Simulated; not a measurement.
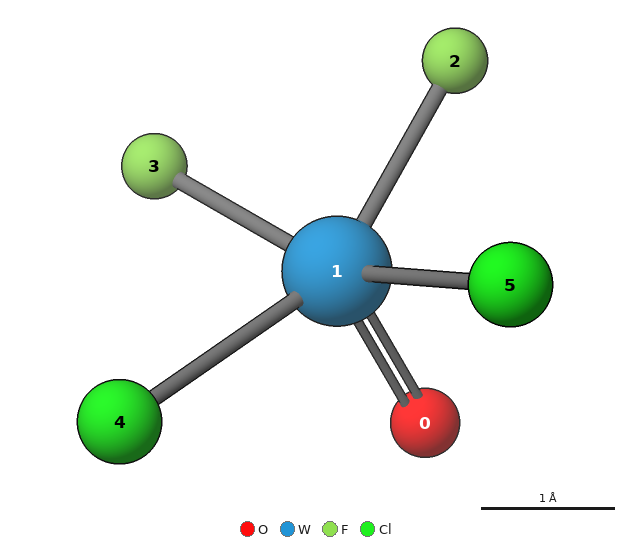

Starting geometry of the run. Atoms are numbered from 0, in the order of the input.

The calculation was set up as follows.

```yaml
crystal:
  periodic: [false, false, false]
  atoms:
    - {symbol: O, position_ang: [-0.947290, -0.046756, -1.463515]}
    - {symbol: W, position_ang: [-0.060010, -0.075050, -0.050127]}
    - {symbol: F, position_ang: [-1.236060, -0.661074, 1.260226]}
    - {symbol: F, position_ang: [0.605959, -1.802147, 0.080888]}
    - {symbol: Cl, position_ang: [2.037235, 0.518855, -0.703325]}
    - {symbol: Cl, position_ang: [-0.357635, 2.002270, 0.829653]}
basis:
  gaussian: {orbitals: def2-SVP}
hamiltonian: {xc: {name: r2SCAN}}
md: {timestep: 1 fs, n_steps: 20, ensemble: nvt_nose_hoover, temperature: 700, initial_velocities: maxwell_boltzmann, seed: 27}
```

It was started with:

```sh
dft run in.yaml --threads 4 --pin off --events-out ev --progress --plain --max-ram 10444MiB
```

Output (its end):

```
mean field -34341.23369937 eV, -1262.0170611277 hartree, gradient 1.8e-5 eV, S^2 0.000000; 1 other end points of the search recorded, 0 dependent functions left out
the calculation of the forces begins
reference -34341.23372328 eV, -1262.0170620064 hartree; 37, 37 occupied and 73, 73 virtual orbitals, 1136 factors
md step    20: t =    20.00 fs  T =   275.3 K  F+E_penalty+E_count = -34341.23369937 eV  E_kin = 0.142362 eV  conserved = -34341.09289940 eV  (36 SCF iters)
Total energy: -34341.23372328 eV, -1262.0170620064 hartree
Atom 0 at    -0.856339    -0.002742    -1.536438 Å, force    -0.226794    -0.162501     0.454971 eV/Å
Atom 1 at    -0.062535    -0.064094    -0.044273 Å, force    -1.015270    -2.386452    -0.249557 eV/Å
Atom 2 at    -1.314205    -0.736097     1.269907 Å, force     0.699347     0.775674    -1.019401 eV/Å
Atom 3 at     0.598920    -1.791296     0.198195 Å, force     0.344671    -0.154728    -0.167187 eV/Å
Atom 4 at     1.997319     0.552758    -0.755048 Å, force     0.748141    -0.135099    -0.102320 eV/Å
Atom 5 at    -0.300022     1.926075     0.815875 Å, force    -0.550096     2.063107     1.083494 eV/Å
Dipole moment:     0.132836     0.272693     0.059773 e Å
```

The calculation finished and met its thresholds.

Timing: the calculation behind this (6 atoms in its input) needed 70 s of wall time on 4 threads of Arm Neoverse V1. The host was shared, and the program was a development build.
